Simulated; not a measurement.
How methods differ on BH2O (SMILES B[O])

BH2O has 4 atoms, charge 0, and is taken as a doublet. As SMILES, `B[O]`. The shape was relaxed beforehand at r2SCAN/def2-SVP.

```xyz
4

B     0.0109   -0.0141   -0.0070
O     1.0331   -0.3433    0.6822
H    -1.0644   -0.5869    0.1465
H     0.0758    0.8840   -0.8418
```

Quantity: the dissociation energy of the O2–B1 bond into triplet O and doublet BH2 (shapes relaxed at r2SCAN/def2-SVP, no zero-point term), in eV. The values are calculated.

```json
{"level": "UHF/def2-TZVPP", "kind": "Hartree–Fock", "program": "unnamed code", "value (eV)": "4.51", "less CCSD(T)/def2-TZVPP": "-1.99", "CPU time (all runs)": "0.68 s"}
{"level": "USVWN5/def2-TZVPP", "kind": "LDA", "program": "unnamed code", "value (eV)": "8.42", "less CCSD(T)/def2-TZVPP": "+1.92", "CPU time (all runs)": "1.1 s"}
{"level": "UBLYP/def2-TZVPP", "kind": "GGA", "program": "unnamed code", "value (eV)": "7.15", "less CCSD(T)/def2-TZVPP": "+0.65", "CPU time (all runs)": "2.1 s"}
{"level": "UB3LYP/def2-TZVPP", "kind": "global hybrid", "program": "unnamed code", "value (eV)": "6.85", "less CCSD(T)/def2-TZVPP": "+0.35", "CPU time (all runs)": "1.9 s"}
{"level": "UPBE0-D4/def2-TZVPP", "kind": "global hybrid", "program": "unnamed code", "value (eV)": "6.80", "less CCSD(T)/def2-TZVPP": "+0.30", "CPU time (all runs)": "1.7 s"}
{"level": "U-wB97M-V/def2-TZVPP", "kind": "range-separated hybrid", "program": "unnamed code", "value (eV)": "6.88", "less CCSD(T)/def2-TZVPP": "+0.38", "CPU time (all runs)": "5.7 s"}
{"level": "RPA@PBE/def2-TZVPP", "kind": "RPA", "program": "unnamed code", "value (eV)": "6.21", "less CCSD(T)/def2-TZVPP": "-0.29", "CPU time (all runs)": "3.6 s"}
{"level": "UMP2/def2-TZVPP", "kind": "perturbation theory", "program": "unnamed code", "value (eV)": "6.44", "less CCSD(T)/def2-TZVPP": "-0.06", "CPU time (all runs)": "1.1 s"}
{"level": "UCCSD(T)/def2-TZVPP", "kind": "coupled cluster or CI", "program": "unnamed code", "value (eV)": "6.50", "less CCSD(T)/def2-TZVPP": "0.00", "CPU time (all runs)": "4.5 s"}
```

Differences are taken from UCCSD(T)/def2-TZVPP for orientation; it has basis-set and higher-order errors of its own. The values span 4.51 to 8.42 eV. Hartree–Fock misses the correlation of the electron pair that is broken and comes out low. Measured bond enthalpies also hold zero-point and thermal terms, a few tenths of an eV less. Times are those of the runs behind each value, whatever else they computed, on shared processors: orders of magnitude only.

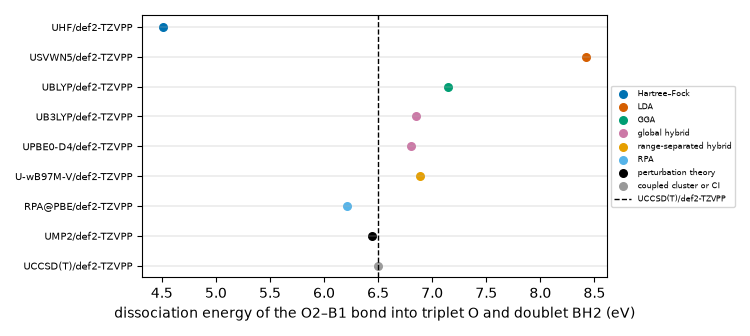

The values of the table, level by level.

Hardware for the timed runs behind this: one thread of Arm Neoverse V2. The hosts were shared with other jobs. The program was a development build.
